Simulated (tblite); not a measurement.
# Geometry relaxation of C4H10O4Si (part 1 of 2)

System: C4H10O4Si.
Method: GFN2-xTB geometry optimisation, gas phase (tblite 0.8.0).

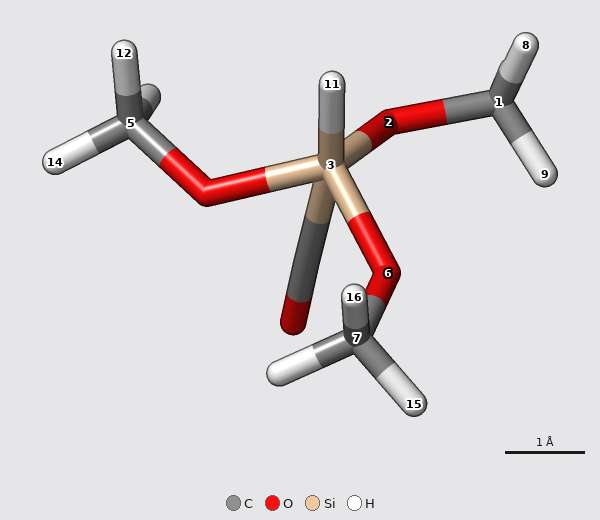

**Figure 1.** The starting structure (stick view, seen at a tilt; atoms are numbered from 1 in the order of the input). Bond lengths as drawn: C–H 1.07 to 1.12 Å, C–O 1.14 to 1.43 Å, C–Si 1.93 Å, H–Si 1.50 Å and O–Si 1.61 to 1.66 Å.

## Results in brief

| quantity | value |
| --- | --- |
| outcome | converged |
| total energy | −862.8232 eV |
| hardware | 1 CPU thread, shared host |
| wall time | 1.7 s |
| peak memory | 0.3 GiB |

The bonding changed during the run.

## The input
```
{"job": {"kind": "relax", "xc": "GFN2-xTB", "basis": "xTB"}, "charge": 0, "multiplicity": 1}
C      2.383600    -1.216500     0.602400
O      0.954700    -1.139900     0.625200
Si     0.037500    -0.072400    -0.154200
O     -1.541800    -0.216300     0.330800
C     -2.343000    -1.378200     0.217800
O      0.528000     1.450500     0.216100
C     -0.053700     2.665100    -0.187700
H      2.756100    -1.326100    -0.418600
H      2.830100    -0.308400     1.036600
H      2.685300    -2.081000     1.204100
H      0.096900    -0.296900    -1.635300
H     -2.365100    -1.743800    -0.837700
H     -1.999100    -2.192000     0.871700
H     -3.362400    -1.120400     0.487100
H      0.543500     3.508000     0.213600
H     -0.101700     2.752900    -1.256200
H     -1.077400     2.762100     0.224000
C     -0.317400     0.088500     1.734900
O     -0.511000     0.202000     2.854100
```

The first line tells a small driver script what to run in tblite; the rest is the geometry in Å.

Launched with:
```bash
OMP_NUM_THREADS=1 python <driver script> task.json out
```

## Output
```
step      E/eV     max force
  0    -860.42489    4.537
  1    -860.84462    7.056
  2    -860.94895    5.950
  3    -861.33798    2.984
  4    -861.55987    1.806
  5    -861.77443    1.314
  6    -861.94581    1.987
  7    -862.06617    1.985
  8    -862.22229    1.229
  9    -862.33239    1.294
 10    -862.45864    0.978
 11    -862.49505    2.500
 12    -862.57381    0.534
 13    -862.63114    0.501
 14    -862.67443    0.372
 15    -862.69944    0.478
 16    -862.72032    0.687
 17    -862.73216    0.486
 18    -862.73760    0.292
 19    -862.74123    0.168
 20    -862.74487    0.142
 21    -862.74702    0.108
 22    -862.74860    0.241
 23    -862.75069    0.150
 24    -862.75363    0.326
 25    -862.75776    0.269
 26    -862.76076    0.242
 27    -862.76288    0.087
 28    -862.76407    0.218
 29    -862.76530    0.193
 30    -862.76619    0.106
 31    -862.76747    0.088
 32    -862.76857    0.089
 33    -862.77073    0.139
 34    -862.77287    0.139
 35    -862.77542    0.178
 36    -862.77797    0.213
 37    -862.78054    0.215
 38    -862.78283    0.159
 39    -862.78460    0.167
 40    -862.78559    0.173
 41    -862.78598    0.288
 42    -862.78684    0.075
 43    -862.78743    0.087
 44    -862.78821    0.101
 45    -862.78876    0.068
 46    -862.78958    0.130
 47    -862.79069    0.228
 48    -862.79281    0.313
 49    -862.79528    0.304
 50    -862.79766    0.259
 51    -862.79945    0.197
 52    -862.80069    0.152
 53    -862.80153    0.087
 54    -862.80215    0.134
 55    -862.80258    0.182
 56    -862.80328    0.097
 57    -862.80407    0.160
 58    -862.80520    0.141
 59    -862.80562    0.129
 60    -862.80643    0.093
 61    -862.80705    0.080
 62    -862.80770    0.053
 63    -862.80816    0.068
 64    -862.80862    0.090
 65    -862.80902    0.213
 66    -862.80972    0.060
 67    -862.81043    0.031
 68    -862.81066    0.033
 69    -862.81087    0.073
 70    -862.81106    0.064
 71    -862.81121    0.031
 72    -862.81127    0.019
 73    -862.81132    0.032
 74    -862.81142    0.047
 75    -862.81152    0.045
 76    -862.81160    0.054
 77    -862.81165    0.026
 78    -862.81170    0.057
 79    -862.81177    0.042
 80    -862.81194    0.037
 81    -862.81202    0.056
 82    -862.81218    0.093
 83    -862.81242    0.130
 84    -862.81289    0.163
 85    -862.81358    0.113
 86    -862.81386    0.129
 87    -862.81405    0.031
 88    -862.81414    0.027
 89    -862.81439    0.030
 90    -862.81457    0.034
 91    -862.81481    0.035
 92    -862.81503    0.036
 93    -862.81529    0.036
 94    -862.81551    0.031
 95    -862.81567    0.033
 96    -862.81579    0.037
 97    -862.81593    0.032
 98    -862.81616    0.043
 99    -862.81644    0.069
100    -862.81674    0.049
101    -862.81704    0.045
102    -862.81742    0.053
103    -862.81767    0.081
104    -862.81802    0.047
105    -862.81820    0.172
106    -862.81846    0.044
107    -862.81870    0.036
108    -862.81906    0.033
109    -862.81931    0.077
110    -862.81952    0.046
111    -862.81963    0.090
112    -862.81970    0.022
113    -862.81974    0.046
114    -862.81978    0.056
115    -862.81982    0.052
116    -862.81987    0.044
117    -862.81993    0.034
118    -862.82003    0.027
119    -862.82018    0.034
120    -862.82041    0.044
121    -862.82067    0.046
122    -862.82091    0.039
123    -862.82043    0.361
124    -862.82110    0.078
125    -862.82116    0.039
126    -862.82127    0.059
127    -862.82133    0.042
128    -862.82149    0.016
129    -862.82158    0.016
130    -862.82166    0.080
131    -862.82170    0.038
132    -862.82178    0.022
133    -862.82195    0.064
134    -862.82210    0.029
135    -862.82218    0.019
136    -862.82224    0.018
137    -862.82233    0.019
138    -862.82241    0.030
139    -862.82249    0.056
140    -862.82256    0.061
141    -862.82260    0.064
142    -862.82265    0.049
143    -862.82271    0.050
144    -862.82278    0.040
145    -862.82285    0.066
146    -862.82291    0.038
147    -862.82297    0.080
148    -862.82302    0.038
149    -862.82306    0.045
150    -862.82312    0.037
151    -862.82315    0.036
152    -862.82317    0.009
```

## Trajectory as extended XYZ (Å, eV, eV/Å), 12 of the 153 frames kept, from step=0 to step=152
```
19
Properties=species:S:1:pos:R:3:forces:R:3 step=0 energy=-860.42489
C     2.3836   -1.2165    0.6024   -0.4270  -0.1970   0.0160
O     0.9547   -1.1399    0.6252    3.2650  -2.2480  -0.8110
Si    0.0375   -0.0724   -0.1542    0.3910   1.0270  -0.9110
O    -1.5418   -0.2163    0.3308   -2.7730  -1.6600  -1.0780
C    -2.3430   -1.3782    0.2178   -0.1750   0.1100  -0.8630
O     0.5280    1.4505    0.2161    0.3700   1.6570  -1.5460
C    -0.0537    2.6651   -0.1877    0.0750   0.3540   0.7660
H     2.7561   -1.3261   -0.4186   -0.0950  -0.0230   0.0530
H     2.8301   -0.3084    1.0366   -0.3260  -0.1850  -0.1310
H     2.6853   -2.0810    1.2041   -0.1140   0.1300  -0.1390
H     0.0969   -0.2969   -1.6353   -0.0970   0.0560   0.5710
H    -2.3651   -1.7438   -0.8377    0.1950   0.2000   0.6640
H    -1.9991   -2.1920    0.8717    0.1480   0.2980  -0.1860
H    -3.3624   -1.1204    0.4871   -0.1550   0.1020   0.1510
H     0.5435    3.5080    0.2136   -0.1320  -0.4850  -0.1340
H    -0.1017    2.7529   -1.2562   -0.0220  -0.0220  -0.5790
H    -1.0774    2.7621    0.2240    0.3440  -0.1630  -0.1720
C    -0.3174    0.0885    1.7349    0.5310   1.5790   4.2200
O    -0.5110    0.2020    2.8541   -1.0050  -0.5300   0.1090
19
Properties=species:S:1:pos:R:3:forces:R:3 step=14 energy=-862.67443
C     2.3900   -1.2257    0.5274   -0.2980   0.0330  -0.0020
O     0.9807   -1.1760    0.4282    0.2490   0.1280  -0.2450
Si    0.0397   -0.0843   -0.3291    0.1180  -0.0020  -0.1300
O    -1.4713   -0.2470    0.2648    0.0230  -0.1490  -0.2140
C    -2.3101   -1.3753    0.1733    0.1090   0.1780  -0.0830
O     0.5794    1.4234   -0.0450   -0.1120  -0.0610  -0.2050
C    -0.0469    2.6626   -0.2761    0.0570  -0.1860   0.1150
H     2.8788   -1.3459   -0.4498   -0.2860   0.1000   0.1140
H     2.7336   -0.2982    0.9907    0.1200  -0.1530  -0.0210
H     2.6464   -2.0945    1.1446   -0.0700   0.2130  -0.0120
H     0.0522   -0.3361   -1.7923   -0.0390   0.0100   0.2870
H    -2.3581   -1.7596   -0.8539    0.1470   0.0720   0.1690
H    -1.9405   -2.1655    0.8349   -0.1140   0.0770  -0.0900
H    -3.3204   -1.0676    0.4608    0.1580  -0.0290   0.1180
H     0.5782    3.4456    0.1635   -0.0720  -0.1470   0.0690
H    -0.1602    2.8844   -1.3427    0.0270  -0.2340   0.0410
H    -1.0321    2.6532    0.1913   -0.0090   0.1480  -0.0250
C    -0.1454    0.4009    2.6681    0.1670   0.1240   0.1250
O    -0.9509    0.0426    3.3698   -0.1740  -0.1240  -0.0130
19
Properties=species:S:1:pos:R:3:forces:R:3 step=28 energy=-862.76407
C     2.3697   -1.2046    0.4917   -0.0460   0.0090   0.0040
O     0.9764   -1.1644    0.3599    0.0150  -0.0410   0.0260
Si    0.0472   -0.1001   -0.4231    0.0140  -0.0020  -0.0160
O    -1.4617   -0.2050    0.1554   -0.0350  -0.0050   0.0310
C    -2.2805   -1.3383    0.1541    0.0070   0.0180  -0.0280
O     0.5982    1.3836   -0.1098    0.0400   0.0050   0.0130
C    -0.0406    2.6126   -0.2965   -0.0090  -0.0100   0.0280
H     2.8538   -1.3224   -0.4793   -0.0390  -0.0250  -0.0410
H     2.7336   -0.2863    0.9513    0.0030   0.0320   0.0250
H     2.6124   -2.0579    1.1258    0.0270   0.0040   0.0050
H     0.0270   -0.3883   -1.8586    0.0620   0.0190  -0.0340
H    -2.3547   -1.7591   -0.8503   -0.0120  -0.0090  -0.0160
H    -1.8721   -2.1012    0.8185   -0.0360  -0.0070   0.0310
H    -3.2725   -1.0346    0.4901    0.0080  -0.0210   0.0520
H     0.5788    3.3803    0.1672    0.0010   0.0180  -0.0010
H    -0.1610    2.8299   -1.3583    0.0360   0.0040  -0.0650
H    -1.0257    2.6045    0.1677   -0.0560   0.0160   0.0370
C    -0.1276    0.4931    3.1100   -0.1300  -0.0660   0.0960
O    -1.0577   -0.0045    3.5126    0.1490   0.0600  -0.1470
19
Properties=species:S:1:pos:R:3:forces:R:3 step=41 energy=-862.78598
C     2.3349   -1.1906    0.4929    0.0400  -0.0050   0.0040
O     0.9349   -1.1704    0.4578   -0.0050   0.0080  -0.0130
Si    0.0532   -0.1030   -0.3802    0.0150   0.0450   0.0070
O    -1.4887   -0.1918    0.1009    0.0320  -0.0280   0.0130
C    -2.2943   -1.3313    0.1734   -0.0340  -0.0280  -0.0060
O     0.5922    1.3728   -0.0015   -0.0630   0.0550  -0.0380
C    -0.0398    2.5910   -0.2757   -0.0230   0.0300  -0.0210
H     2.7385   -1.3236   -0.5126    0.0220  -0.0460   0.0110
H     2.7164   -0.2528    0.8973   -0.0020   0.0000   0.0230
H     2.6433   -2.0209    1.1279   -0.0050  -0.0070   0.0000
H     0.1730   -0.3507   -1.8209   -0.0340  -0.0100   0.0240
H    -2.4277   -1.7717   -0.8161    0.0020  -0.0160  -0.0250
H    -1.8470   -2.0784    0.8315   -0.0110   0.0090  -0.0030
H    -3.2653   -1.0266    0.5638   -0.0150  -0.0040   0.0380
H     0.5542    3.3836    0.1824   -0.0270  -0.0240  -0.0360
H    -0.1089    2.7521   -1.3554    0.0440   0.0270   0.0560
H    -1.0505    2.6010    0.1380    0.0400   0.0020   0.0010
C    -0.0573    0.4962    3.0428   -0.2090  -0.1220   0.0930
O    -1.0180   -0.0478    3.2822    0.2320   0.1140  -0.1260
19
Properties=species:S:1:pos:R:3:forces:R:3 step=55 energy=-862.80258
C     2.3421   -1.1986    0.5179    0.0140  -0.0240  -0.0090
O     0.9431   -1.1285    0.4927    0.0160   0.0280  -0.0070
Si    0.0408   -0.0863   -0.3575   -0.0230  -0.0300   0.0090
O    -1.5018   -0.2172    0.1105   -0.0230   0.0020   0.0150
C    -2.3145   -1.3516    0.1962    0.0090  -0.0140   0.0060
O     0.5366    1.4011    0.0330    0.0060  -0.0290  -0.0150
C    -0.0545    2.6291   -0.2742    0.0080   0.0060  -0.0220
H     2.7359   -1.3890   -0.4821   -0.0110  -0.0180  -0.0270
H     2.7728   -0.2664    0.8867   -0.0630  -0.0010   0.0220
H     2.6220   -2.0208    1.1769   -0.0070   0.0070   0.0270
H     0.1541   -0.3577   -1.7928    0.0190   0.0390   0.0030
H    -2.4922   -1.7810   -0.7926    0.0260   0.0270  -0.0080
H    -1.8479   -2.1095    0.8274   -0.0070  -0.0080   0.0040
H    -3.2677   -1.0456    0.6308    0.0230  -0.0050   0.0100
H     0.5345    3.4102    0.2057    0.0070   0.0150   0.0200
H    -0.0606    2.7885   -1.3529    0.0040   0.0320  -0.0650
H    -1.0821    2.6690    0.0883   -0.0230  -0.0240   0.0230
C     0.0300    0.4719    2.9646    0.1610   0.0810   0.0240
O    -0.9476   -0.0805    3.0500   -0.1360  -0.0850  -0.0090
19
Properties=species:S:1:pos:R:3:forces:R:3 step=69 energy=-862.81087
C     2.3144   -1.2086    0.5228    0.0000   0.0040   0.0020
O     0.9177   -1.1267    0.4756    0.0080  -0.0020  -0.0050
Si    0.0277   -0.0768   -0.3762    0.0000  -0.0020  -0.0050
O    -1.5077   -0.2080    0.1146   -0.0120   0.0210   0.0000
C    -2.3027   -1.3555    0.2092    0.0190   0.0060  -0.0030
O     0.5422    1.4109   -0.0074   -0.0130  -0.0070   0.0030
C    -0.0567    2.6396   -0.3028   -0.0050  -0.0090   0.0050
H     2.7195   -1.4399   -0.4641   -0.0040  -0.0180  -0.0120
H     2.7397   -0.2645    0.8634    0.0030   0.0190   0.0120
H     2.5791   -2.0036    1.2202   -0.0070  -0.0070   0.0100
H     0.1420   -0.3385   -1.8125   -0.0050   0.0040   0.0040
H    -2.5040   -1.7630   -0.7840   -0.0210   0.0050   0.0080
H    -1.8060   -2.1205    0.8074    0.0170  -0.0070   0.0030
H    -3.2414   -1.0710    0.6870    0.0080  -0.0020  -0.0220
H     0.5054    3.4159    0.2177   -0.0080  -0.0030   0.0010
H    -0.0324    2.8312   -1.3777    0.0140  -0.0080  -0.0070
H    -1.0951    2.6503    0.0309   -0.0090   0.0090   0.0020
C     0.0888    0.4599    3.1049   -0.0480  -0.0360  -0.0150
O    -0.8875   -0.0942    2.9997    0.0620   0.0330   0.0190
```

Hardware used: one thread of Arm Neoverse V2. The machine was shared with other jobs.
